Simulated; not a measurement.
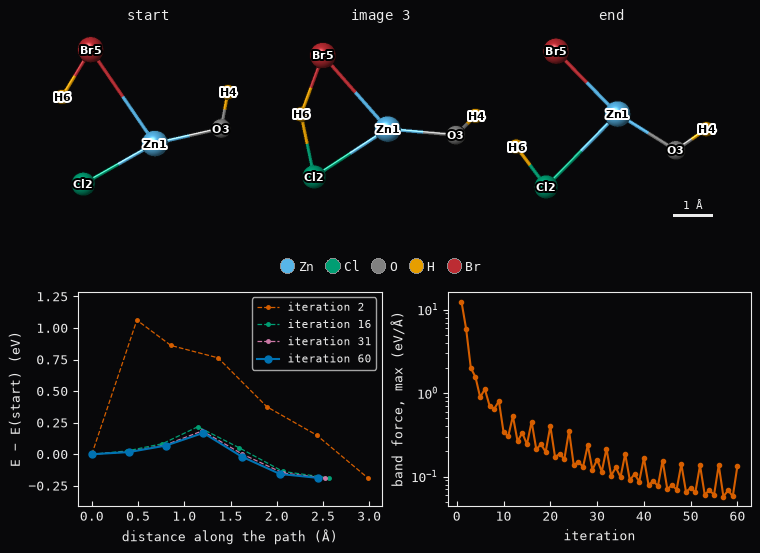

NEB run on ZnH$_{2}$OBrCl. Images are numbered from 0 (start) to 6 (end). The plot follows the band through its iterations. Style: ball-and-stick. Shown face on.

The calculation used RKS PBE0-D4/def2-SVP. Set-up: 5 movable images; climbing image from the first iteration; force threshold 0.05 eV/Å; iteration limit 60; optimiser L-BFGS; starting path through a guess of the saddle point.

> Did the band converge, and can the barrier be trusted?

The result isn't final. The band hadn't converged when the run stopped after 60 iterations. The largest component of the band force went from 13 to 0.13 eV/Å. The barrier read from it is provisional, though the highest image hardly moved in the last two iterations. The first iteration put the highest image at 1.436 eV. The energy climbs by 0.169 eV to image 3 and then falls by 0.357 eV, so the end point sits at −0.188 eV.

Run time: the PBE0-D4/def2-SVP path search behind this (6 atoms in its input) lasted 13 min of wall time on 2 threads of Arm Neoverse V2, with a peak memory of 0.28 GiB. The host was shared, and the program was a development build.
